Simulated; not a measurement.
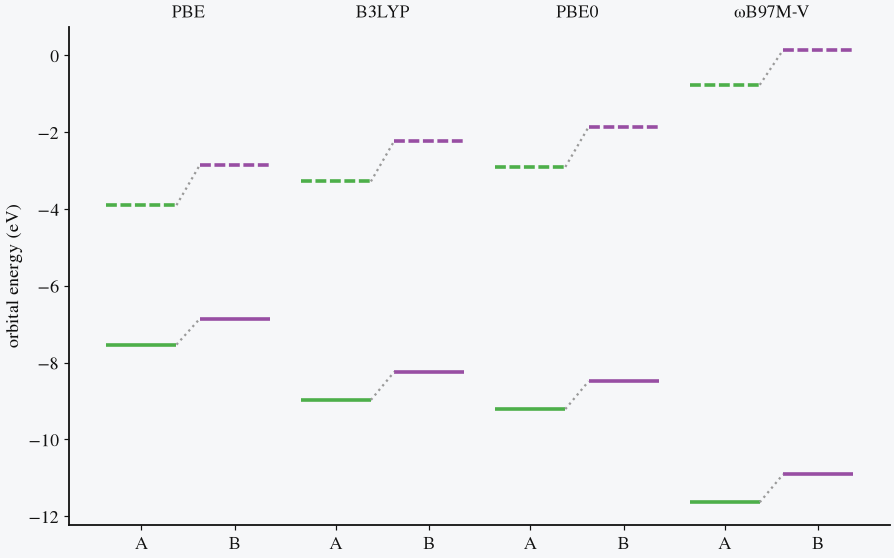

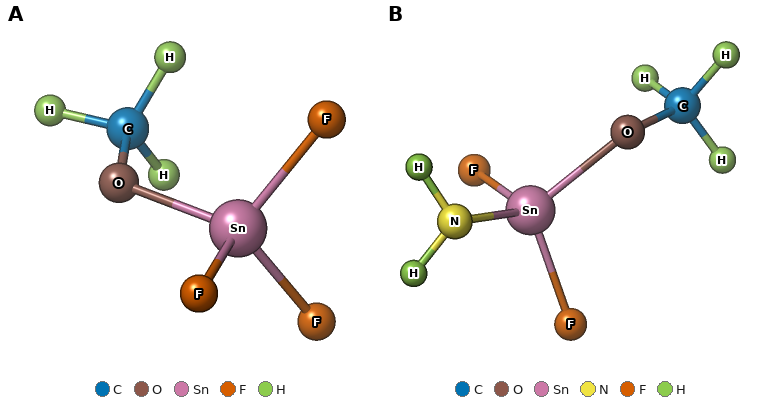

One change: A, CH₃F₃OSn (SMILES C[O][Sn]([F])([F])[F]), becomes B, CH₅F₂NOSn (SMILES C[O][Sn]([NH2])([F])[F]). F on Sn is replaced by NH₂. HOMO (solid) and LUMO (dashed) computed in def2-TZVPP at PBE0-D4/def2-TZVP geometries, both minima by their frequencies, gas phase. Empty levels above zero depend strongly on the basis.

Question: What does the change do to HOMO and LUMO?

Answer: PBE: the HOMO rises by 0.68 eV, the LUMO rises by 1.05 eV, and the separation goes from 3.63 to 4.00 eV. B3LYP: the HOMO rises by 0.73 eV, the LUMO rises by 1.05 eV, and the separation goes from 5.69 to 6.01 eV. PBE0: the HOMO rises by 0.73 eV, the LUMO rises by 1.04 eV, and the separation goes from 6.31 to 6.62 eV. ωB97M-V: the HOMO rises by 0.73 eV, the LUMO rises by 0.91 eV, and the separation goes from 10.87 to 11.05 eV.

Question: Do the functionals agree on the effect?

Answer: They agree on the direction for both levels; the HOMO shift lies between 0.68 and 0.73 eV and the LUMO shift between 0.91 and 1.05 eV, while the separations themselves differ by up to 7.2 eV between functionals.

Known limits of this run: core potentials past krypton; spin-orbit coupling is left out, and with Sn it can shift these values; one conformer of each flexible molecule.
